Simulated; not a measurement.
**Pt: a trial structure relaxed**

Aim: relax Pt from this start, graphite type (P6_3/mmc, No. 194), and see where it ends.

Method: DFT r2SCAN, scalar-relativistic, plane waves, PAW.

## (1) Starting point

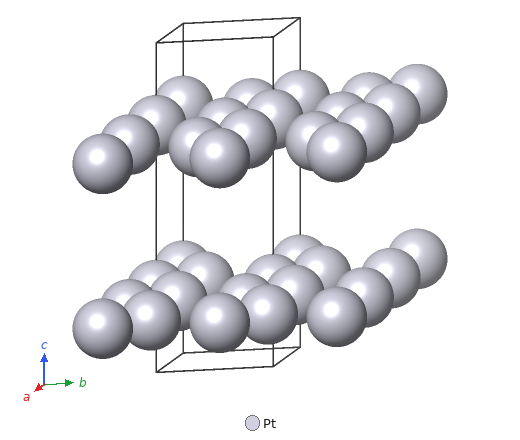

The starting structure, seen slightly off an axis (platinum light grey). 3×2×1 cells are drawn. Atoms on the faces are drawn again on the opposite ones.

Coordinates:

```cif
data_structure
_symmetry_space_group_name_H-M 'P6_3/mmc'
_symmetry_Int_Tables_number 194
_cell_length_a 3.0692
_cell_length_b 3.0692
_cell_length_c 8.3591
_cell_angle_alpha 90.000
_cell_angle_beta 90.000
_cell_angle_gamma 120.000
_cell_volume 68.19
loop_
_atom_site_label
_atom_site_type_symbol
_atom_site_symmetry_multiplicity
_atom_site_Wyckoff_symbol
_atom_site_fract_x
_atom_site_fract_y
_atom_site_fract_z
_atom_site_occupancy
Pt1 Pt 2 b 0.00000 0.00000 0.25000 1
Pt2 Pt 2 d 0.33333 0.66667 0.75000 1
```

## (2) A first look at the start

The input, input.yaml:

```yaml
crystal:
  lattice:
    - [3.0691535342, 0.0, 0.0]
    - [-1.5345767671, 2.6579649287, 0.0]
    - [0.0, 0.0, 8.3590766987]
  atoms:
    - { symbol: Pt, position: [0.0, 0.0, 0.25] }
    - { symbol: Pt, position: [0.0, 0.0, 0.75] }
    - { symbol: Pt, position: [0.3333333333, 0.6666666667, 0.75] }
    - { symbol: Pt, position: [0.6666666667, 0.3333333333, 0.25] }
basis:
  ecutwfc: 500
kpoints:
  mp_grid: { grid: [6, 6, 2] }
hamiltonian:
  xc: r2scan
scf:
  occupations: { method: gaussian, width: 0.1 }
  lower_state_search: "off"
output:
  forces: true
  stress: true
  eigenvalues: true
```

The program printed (excerpt; [...] marks lines left out):

```text
[...]
SCF converged after 7 iterations
Free energy (F): -50072.205018 eV
[...]
E sigma→0 (E₀):  -50072.196580 eV
Entropy (-TS):   -0.016876 eV (-4.219 meV/atom)
Fermi energy:    22.096030 eV
[...]
--- Forces (eV/Å), atoms counted from 1 ---
  atom   1  Pt    -0.00000000     0.00000000     0.00000000
  atom   2  Pt     0.00000000    -0.00000000     0.00000000
  atom   3  Pt    -0.00000000     0.00000000     0.00000000
  atom   4  Pt     0.00000000    -0.00000000     0.00000000
[...]
--- Stress (GPa, compression-positive) ---
      734.228343       0.000000       0.000000
        0.000000     734.228343       0.000000
        0.000000       0.000000       0.967578
  P = ⅓ Tr σ = 489.8081 GPa (4898.081 kbar)
--- Band table (eV; the first three rows and the last of 14) ---
[...]
```

Wall time 3.9 s (1 thread of an x86-64 CPU, shared host); peak memory 0.62 GiB.

Read-out: pressure 489.8 GPa, largest force 0.00 eV/Å, gap on this mesh none (metal). Stress or forces are large, so a loose relaxation on a coarse mesh comes first.

## (3) Rough relaxation on the coarse mesh

input.yaml, as its differences from that of step 2:

```diff
@@ -23 +23,6 @@
   eigenvalues: true
+relax:
+  adjacent_minimum: "off"
+  f_tol: 0.04
+  max_steps: 70
+  cell: { stress_tol: 0.4 }
```

The program printed:

```text
Warning: RAYON_NUM_THREADS=1 ignored (pool sized by the plan → 1); use --threads N
Engine: dft, x86_64-unknown-linux-gnu
Pseudopotentials: kind: paw
Pseudopotential: Pt, paw, valence charge 18, recommended cutoff 500 eV (meta_gga), Pt.paw
Functional definition: r2SCAN
  parameter k0 = 0.174
  parameter k1 = 0.065
  parameter a1 = 4.9479
  exchange = r2scan_x(k0 = k0, k1 = k1, a1 = a1)
  correlation = r2scan_c
Crystal: 4 atoms, lattice volume = 68.191 Å³
Basis set: ecut = 500 eV, 1723 PW (Γ), exchange–correlation on 96×96×256 points (64 copies of the dense FFT grid, shifted against one another)
Bands: 44, of which v1, the nominal top of the filled ones, is band 36 counted from 1 (35 counted from 0)
Symmetry: 24 space group operations
Space group: P63/mmc (ITA 194), of the structure as read, at distance tolerance 4.1e-5 Å
k-points: 14 of 72
Non-local potential: Pt, projectors of the file, l = 0: 3, l = 1: 2, l = 2: 2, l = 3: 1
PAW form: soft (Blöchl's): semilocal exchange-correlation on the pseudo side does not see the compensation charge
PAW frozen core: Pt, regenerated for the run's functional (the file was generated under x = pbe(κ = 0.804, μ = 0.2195149727645171), c = pbe(β = 0.06672455060314922))
PAW one-centre angular grid: Pt, 590 points (default); XC on 160 Gauss nodes
Initial density: superposition of atomic densities (neutral atoms: chi_scale 0, normalization atom), corrected by the library's trained network
Initial wavefunctions: pseudopotential atomic-orbital guess
Functional: x = r2scan, c = r2scan; τ floored in thin density (d = 2e-4 eV/Å³)
SCF iter   1: F=-50070.023327 eV  HF=-50073.846573 eV  |F-HF|=3.82e0  |Δ(HF+E_count)|=         —  Δρ=6.94e-2  dr2=5.04e0  dr2_τ=3.80e0  ethr=1.77e-3  ⟨swp⟩=7.0  Hψ=2964  notcnv=0  defer=1
preconditioner: auto → LDOS  [metal: Δε(μ)=0.022 eV  Ē_g=14.373 eV  σ=0.100 eV  W_gap=0.12  n_scr=24 (ndim 8)  ℏωp=28.4 eV  f_vac=0.127  D(μ)=5.33/eV (n_scr^D=52)  β→1.0]
SCF iter   2: F=-50072.087613 eV  HF=-50072.008803 eV  |F-HF|=7.88e-2  |Δ(HF+E_count)|=    1.84e0  Δρ=2.83e-2  dr2=2.57e-1  dr2_τ=2.15e-1  ethr=1.77e-3  ⟨swp⟩=3.4  Hψ=1344  notcnv=0  defer=33
SCF iter   3: F=-50072.183043 eV  HF=-50072.208291 eV  |F-HF|=2.52e-2  |Δ(HF+E_count)|=   1.99e-1  Δρ=6.91e-3  dr2=3.81e-2  dr2_τ=7.99e-3  ethr=3.57e-4  ⟨swp⟩=2.5  Hψ=1199  notcnv=0  defer=31
SCF iter   4: F=-50072.204623 eV  HF=-50072.204772 eV  |F-HF|=1.48e-4  |Δ(HF+E_count)|=   3.52e-3  Δρ=1.21e-3  dr2=7.58e-4  dr2_τ=7.88e-5  ethr=5.30e-5  ⟨swp⟩=2.5  Hψ=1011  notcnv=0  defer=31
SCF iter   5: F=-50072.204991 eV  HF=-50072.204981 eV  |F-HF|=9.65e-6  |Δ(HF+E_count)|=   2.10e-4  Δρ=2.62e-4  dr2=1.93e-5  dr2_τ=3.10e-6  ethr=1.05e-6  ⟨swp⟩=2.2  Hψ=933  notcnv=0  defer=31
SCF iter   6: F=-50072.205018 eV  HF=-50072.205018 eV  |F-HF|=4.70e-7  |Δ(HF+E_count)|=   3.61e-5  Δρ=4.42e-5  dr2=4.48e-7  dr2_τ=6.72e-8  ethr=2.68e-8  ⟨swp⟩=2.2  Hψ=1090  notcnv=0  defer=31
SCF iter   7: F=-50072.205018 eV  HF=-50072.205018 eV  |F-HF|=3.03e-9  |Δ(HF+E_count)|=   6.10e-7  Δρ=4.45e-6  dr2=8.65e-9  dr2_τ=5.73e-10  ethr=1.39e-10  ⟨swp⟩=11.1  Hψ=3120  notcnv=0
SCF 1 converged in 7 iterations: F = -50072.205018 eV  dr2 = 8.65e-9
relax step   1: F+E_penalty+E_count = -50072.20501820 eV  Δ(F+E_penalty+E_count) = +0.000e0 eV  max|allowed force component| = 2.220e-16 eV/Å  Δτ_max = 0.0000 Å  P = +489.808 GPa  Ω = 68.191 Å³  (7 SCF iters, dr2 threshold 1.00e-7 eV, accepted)
[... from here on, the SCF cycles and remarks between the steps are left out ...]
relax step   2: F+E_penalty+E_count = -50097.72129004 eV  Δ(F+E_penalty+E_count) = -2.552e1 eV  max|allowed force component| = 1.021e-16 eV/Å  Δτ_max = 0.0000 Å  P = +318.721 GPa  Ω = 75.007 Å³  energy of the carried Pulay correction = -7.381e-3 eV  (6 SCF iters, dr2 threshold 4.00e-7 eV, accepted)
relax step   3: F+E_penalty+E_count = -50114.86260265 eV  Δ(F+E_penalty+E_count) = -1.714e1 eV  max|allowed force component| = 1.018e-16 eV/Å  Δτ_max = 0.0000 Å  P = +201.758 GPa  Ω = 82.068 Å³  energy of the carried Pulay correction = -1.444e-2 eV  (7 SCF iters, dr2 threshold 4.00e-7 eV, accepted)
relax step   4: F+E_penalty+E_count = -50126.03648040 eV  Δ(F+E_penalty+E_count) = -1.117e1 eV  max|allowed force component| = 1.110e-16 eV/Å  Δτ_max = 0.0000 Å  P = +123.263 GPa  Ω = 89.478 Å³  energy of the carried Pulay correction = -2.127e-2 eV  (7 SCF iters, dr2 threshold 4.00e-7 eV, accepted)
relax step   5: F+E_penalty+E_count = -50133.01040090 eV  Δ(F+E_penalty+E_count) = -6.974e0 eV  max|allowed force component| = 1.527e-16 eV/Å  Δτ_max = 0.0000 Å  P = +71.249 GPa  Ω = 97.090 Å³  energy of the carried Pulay correction = -2.778e-2 eV  (8 SCF iters, dr2 threshold 4.00e-7 eV, accepted)
relax step   6: F+E_penalty+E_count = -50137.12939829 eV  Δ(F+E_penalty+E_count) = -4.119e0 eV  max|allowed force component| = 5.551e-17 eV/Å  Δτ_max = 0.0000 Å  P = +36.408 GPa  Ω = 103.990 Å³  energy of the carried Pulay correction = -3.368e-2 eV  (7 SCF iters, dr2 threshold 4.00e-7 eV, accepted)
relax step   7: F+E_penalty+E_count = -50139.06262299 eV  Δ(F+E_penalty+E_count) = -1.933e0 eV  max|allowed force component| = 2.267e-16 eV/Å  Δτ_max = 0.0000 Å  P = +12.857 GPa  Ω = 110.233 Å³  energy of the carried Pulay correction = -3.896e-2 eV  (7 SCF iters, dr2 threshold 4.00e-7 eV, accepted)
relax step   8: F+E_penalty+E_count = -50139.53129770 eV  Δ(F+E_penalty+E_count) = -4.687e-1 eV  max|allowed force component| = 1.110e-16 eV/Å  Δτ_max = 0.0000 Å  P = +2.713 GPa  Ω = 109.275 Å³  energy of the carried Pulay correction = -3.993e-2 eV  (6 SCF iters, dr2 threshold 4.00e-7 eV, accepted)
relax step   9: F+E_penalty+E_count = -50139.71664624 eV  Δ(F+E_penalty+E_count) = -1.853e-1 eV  max|allowed force component| = 5.782e-17 eV/Å  Δτ_max = 0.0000 Å  P = -0.129 GPa  Ω = 105.106 Å³  energy of the carried Pulay correction = -3.848e-2 eV  (8 SCF iters, dr2 threshold 4.00e-7 eV, accepted)
relax step  10: F+E_penalty+E_count = -50139.99896574 eV  Δ(F+E_penalty+E_count) = -2.823e-1 eV  max|allowed force component| = 3.701e-17 eV/Å  Δτ_max = 0.0000 Å  P = -1.611 GPa  Ω = 100.017 Å³  energy of the carried Pulay correction = -3.613e-2 eV  (8 SCF iters, dr2 threshold 4.00e-7 eV, accepted)
relax step  11: F+E_penalty+E_count = -50140.50896034 eV  Δ(F+E_penalty+E_count) = -5.100e-1 eV  max|allowed force component| = 5.825e-17 eV/Å  Δτ_max = 0.0000 Å  P = -3.090 GPa  Ω = 94.670 Å³  energy of the carried Pulay correction = -3.334e-2 eV  (8 SCF iters, dr2 threshold 4.00e-7 eV, accepted)
relax step  12: F+E_penalty+E_count = -50141.20876407 eV  Δ(F+E_penalty+E_count) = -6.998e-1 eV  max|allowed force component| = 1.850e-17 eV/Å  Δτ_max = 0.0000 Å  P = -4.354 GPa  Ω = 89.327 Å³  energy of the carried Pulay correction = -3.028e-2 eV  (7 SCF iters, dr2 threshold 4.00e-7 eV, accepted)
relax step  13: F+E_penalty+E_count = -50141.96704804 eV  Δ(F+E_penalty+E_count) = -7.583e-1 eV  max|allowed force component| = 1.526e-16 eV/Å  Δτ_max = 0.0000 Å  P = -4.602 GPa  Ω = 83.970 Å³  energy of the carried Pulay correction = -2.691e-2 eV  (8 SCF iters, dr2 threshold 4.00e-7 eV, accepted)
relax step  14: F+E_penalty+E_count = -50142.58454118 eV  Δ(F+E_penalty+E_count) = -6.175e-1 eV  max|allowed force component| = 1.062e-16 eV/Å  Δτ_max = 0.0000 Å  P = -1.198 GPa  Ω = 78.379 Å³  energy of the carried Pulay correction = -2.298e-2 eV  (7 SCF iters, dr2 threshold 4.00e-7 eV, accepted)
relax step  15: F+E_penalty+E_count = -50142.50679683 eV  Δ(F+E_penalty+E_count) = +7.774e-2 eV  max|allowed force component| = 3.377e-16 eV/Å  Δτ_max = 0.0000 Å  P = +8.268 GPa  Ω = 72.908 Å³  energy of the carried Pulay correction = -1.882e-2 eV  (7 SCF iters, dr2 threshold 4.00e-7 eV, rejected (line search))
relax step  16: F+E_penalty+E_count = -50142.68836975 eV  Δ(F+E_penalty+E_count) = -1.038e-1 eV  max|allowed force component| = 4.210e-16 eV/Å  Δτ_max = 0.0000 Å  P = -1.568 GPa  Ω = 76.637 Å³  energy of the carried Pulay correction = -2.197e-2 eV  (10 SCF iters, accepted)
relax step  17: F+E_penalty+E_count = -50142.69095185 eV  Δ(F+E_penalty+E_count) = -2.582e-3 eV  max|allowed force component| = 1.850e-16 eV/Å  Δτ_max = 0.0000 Å  P = +0.189 GPa  Ω = 76.252 Å³  energy of the carried Pulay correction = -2.155e-2 eV  (6 SCF iters, dr2 threshold 4.00e-7 eV, accepted)
relax step  18: F+E_penalty+E_count = -50143.40811741 eV  Δ(F+E_penalty+E_count) = -7.172e-1 eV  max|allowed force component| = 1.897e-16 eV/Å  Δτ_max = 0.0000 Å  P = +12.328 GPa  Ω = 76.252 Å³  stress off target by 1.84e1 GPa  SCF on the basis re-selected at this cell (its energy is not comparable with the rows above)  (8 SCF iters)
relax step  19: F+E_penalty+E_count = -50143.62996214 eV  Δ(F+E_penalty+E_count) = -2.218e-1 eV  max|allowed force component| = 2.845e-16 eV/Å  Δτ_max = 0.0000 Å  P = +4.757 GPa  Ω = 78.683 Å³  energy of the carried Pulay correction = -1.114e-3 eV  (8 SCF iters, dr2 threshold 4.00e-7 eV, accepted)
relax step  20: F+E_penalty+E_count = -50143.67717950 eV  Δ(F+E_penalty+E_count) = -4.722e-2 eV  max|allowed force component| = 2.984e-16 eV/Å  Δτ_max = 0.0000 Å  P = -0.623 GPa  Ω = 80.888 Å³  energy of the carried Pulay correction = -2.178e-3 eV  (7 SCF iters, dr2 threshold 4.00e-7 eV, accepted)
relax step  21: F+E_penalty+E_count = -50143.67803181 eV  Δ(F+E_penalty+E_count) = -8.523e-4 eV  max|allowed force component| = 2.345e-16 eV/Å  Δτ_max = 0.0000 Å  P = -0.018 GPa  Ω = 80.596 Å³  energy of the carried Pulay correction = -2.044e-3 eV  (4 SCF iters, dr2 threshold 4.00e-7 eV, accepted)
relax step  22: F+E_penalty+E_count = -50143.68019049 eV  Δ(F+E_penalty+E_count) = -2.159e-3 eV  max|allowed force component| = 2.345e-16 eV/Å  Δτ_max = 0.0000 Å  P = -0.017 GPa  Ω = 80.596 Å³  stress off target by 5.66e-2 GPa  SCF on the basis re-selected at this cell (its energy is not comparable with the rows above)  (6 SCF iters)
basis re-selected at this cell: Δ(F+E_penalty+E_count) = -2.159e-3 eV, ΔP = +0.001 GPa vs the last step (what re-selecting the basis moved, of the pressure what is left beyond the Pulay correction that the steps carried, after the strain that the cell walked since its last selection, with what the two solves' SCF thresholds leave and, on support functions, any second-order correction that the steps lacked; it is no measure of the basis error at this ecutwfc). This SCF's stress stands 5.66e-2 GPa from its target on what of the cell is left free (relax.cell.stress_tol is 4.00e-1 GPa) and its largest allowed force component is 2.35e-16 eV/Å (relax.f_tol is 4.00e-2 eV/Å): within both
SCF converged after 6 iterations
Free energy (F): -50143.680190 eV
Harris-Foulkes:  -50143.680190 eV  (|F-HF|=4.00e-10)
Internal energy: -50143.635439 eV  (E = F + TS)
E sigma→0 (E₀):  -50143.657815 eV
Entropy (-TS):   -0.044751 eV (-11.188 meV/atom)
Fermi energy:    15.596090 eV
--- Per-component energies (eV) ---
  E_band       = -1085.012011
  E_kinetic    = 2550.582454
  E_local      = -8194.784164  (includes V_loc(G=0)·N_el)
  E_nonlocal   = 811.117539
  E_hartree    = 3101.205619
  E_xc         = -996.726527
  E_vxc        = -1344.784776  (∫ρ·V_xc dr)
  E_paw        = -37921.930147  (= ΣΔE_a)
  E_vpaw       = -1195.890489  (= ΣTr[D̂ρ^β])
  E_aug_tail   = 0.000601  (compensation charges beyond the density's cutoff)
  E_vtau       = 86.336394  (kinetic-family band-sum trace: ∫τ·v_τ [+ j·A + Jᵃ·Aᵃ] dr)
  E_ewald      = -9492.174837
  E_core_change = -0.925978  (= ΣΔE_core)
  E_smearing   = -0.044751  (= −TS)
  E_closure    = -0.000000  (closes the sum)
  Σ components = -50143.680190   (vs F -50143.680190, Δ=0.00e0)
--- Forces (eV/Å), atoms counted from 1 ---
  atom   1  Pt    -0.00000000     0.00000000    -0.00000000
  atom   2  Pt    -0.00000000    -0.00000000     0.00000000
  atom   3  Pt     0.00000000     0.00000000    -0.00000000
  atom   4  Pt     0.00000000    -0.00000000     0.00000000
  max |Σ_I F_I| component: 1.85e-17 eV/Å
--- Stress (GPa, compression-positive) ---
       -0.054013       0.000000       0.000000
        0.000000      -0.054013      -0.000000
        0.000000      -0.000000       0.056613
  P = ⅓ Tr σ = -0.0171 GPa (-0.171 kbar)
--- Band table (eV; the first three rows and the last of 14) ---
  k-point 0: bands = ["-84.7831", "-84.7279", "-84.0605", "-84.0598", "-38.7411", "-38.5481", "-38.5481", "-38.4750", "-38.4750", "-37.9404", "-37.7718", "-37.7718", "-37.7715", "-37.7715", "-37.3533", "-37.3338", "7.6483", "9.5279", "10.2927", "10.5956", "10.5956", "11.9317", "11.9317", "12.2827", "12.2827", "12.9254", "12.9254", "12.9260", "12.9260", "13.1628", "13.1628", "14.0377", "15.0153", "15.0153", "15.3440", "15.3440", "15.7456", "16.4314", "20.3800", "23.0585", "23.0585", "24.5673", "24.9705", "25.1838"]
[... 3 lines left out ...]
--- Relaxed structure (20 steps of the walk, 19 accepted, 2 SCFs on fresh bases) ---
  F+E_penalty+E_count = -50143.68019049 eV   max|allowed force component| = 2.345e-16 eV/Å   (the final SCF, on the basis selected at the relaxed cell)
  cell:  # Å, volume = 80.5961 Å³
    - [4.323733564834107, -4.4369406126388864e-33, -1.4950560760006926e-33]
    - [-2.1618667824170537, 3.744463106341788, 1.6455043493131933e-33]
    - [-4.071900694756209e-33, 2.8240601592534554e-33, 4.978124090206476]
  atoms:
    - { symbol: Pt, position: [6.331333190587234e-34, -7.064734660305205e-34, 0.24999999999999997] }
    - { symbol: Pt, position: [8.555668755524773e-34, 3.5021761563906127e-34, 0.7499999999999999] }
    - { symbol: Pt, position: [0.33333333333333326, 0.6666666666666666, 0.7499999999999999] }
    - { symbol: Pt, position: [0.6666666666666665, 0.33333333333333326, 0.24999999999999997] }
```

Run time: 1.7 min. Hardware: 1 thread of an x86-64 CPU, shared host; peak memory 0.68 GiB.

Relaxation path:

| step | E - E(step 1) (eV/cell) | largest force component (eV/Å) | pressure (GPa) | volume (Å³) |
| --- | --- | --- | --- | --- |
| 1 | 0.0000 | 0.0000 | 489.81 | 68.19 |
| 2 | -25.5163 | 0.0000 | 318.72 | 75.01 |
| 3 | -42.6576 | 0.0000 | 201.76 | 82.07 |
| 4 | -53.8315 | 0.0000 | 123.26 | 89.48 |
| 5 | -60.8054 | 0.0000 | 71.25 | 97.09 |
| 6 | -64.9244 | 0.0000 | 36.41 | 103.99 |
| 7 | -66.8576 | 0.0000 | 12.86 | 110.23 |
| 8 | -67.3263 | 0.0000 | 2.71 | 109.28 |
| 9 | -67.5116 | 0.0000 | -0.13 | 105.11 |
| 10 | -67.7939 | 0.0000 | -1.61 | 100.02 |
| 11 | -68.3039 | 0.0000 | -3.09 | 94.67 |
| 12 | -69.0037 | 0.0000 | -4.35 | 89.33 |
| 13 | -69.7620 | 0.0000 | -4.60 | 83.97 |
| 14 | -70.3795 | 0.0000 | -1.20 | 78.38 |
| 15 | -70.3018 | 0.0000 | 8.27 | 72.91 |
| 16 | -70.4834 | 0.0000 | -1.57 | 76.64 |
| 17 | -70.4859 | 0.0000 | 0.19 | 76.25 |
| 18 | -71.2031 | 0.0000 | 12.33 | 76.25 |
| 19 | -71.4249 | 0.0000 | 4.76 | 78.68 |
| 20 | -71.4722 | 0.0000 | -0.62 | 80.89 |
| 21 | -71.4730 | 0.0000 | -0.02 | 80.60 |
| 22 | -71.4752 | 0.0000 | -0.02 | 80.60 |

Step 1 is the start. Steps 18, 22 each repeat the geometry before them on a plane-wave basis chosen anew, so the energy can jump there without any move. The walk judges its steps with a correction for the finite basis (Pulay term) that this column leaves out, so accepted steps can climb here and lower ones be refused.

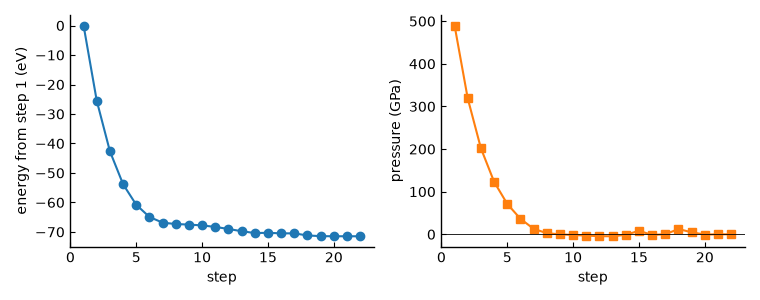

Energy and pressure along the relaxation.

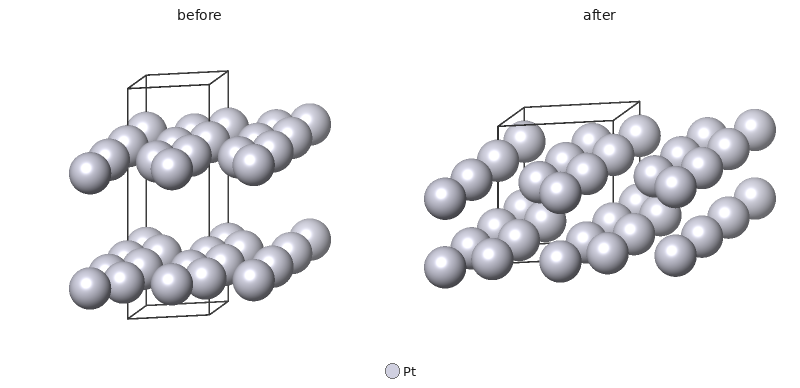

The structure before (left) and after (right) the relaxation, drawn at the same scale.

|  | before | after | change |
| --- | --- | --- | --- |
| a (Å) | 3.069 | 4.324 | +40.9 % |
| b (Å) | 3.069 | 4.324 | +40.9 % |
| c (Å) | 8.359 | 4.978 | -40.4 % |
| volume (Å³/atom) | 17.05 | 20.15 | +18.2 % |
| shortest distance (Å) | 1.772 | 2.489 | +40.5 % |
| space group (0.01 Å) | P6_3/mmc | P6_3/mmc | same |

Forces and stress were held to the start's 24 operations: a distortion of lower symmetry was not tested.

(Part 1 of 2 ends here.)
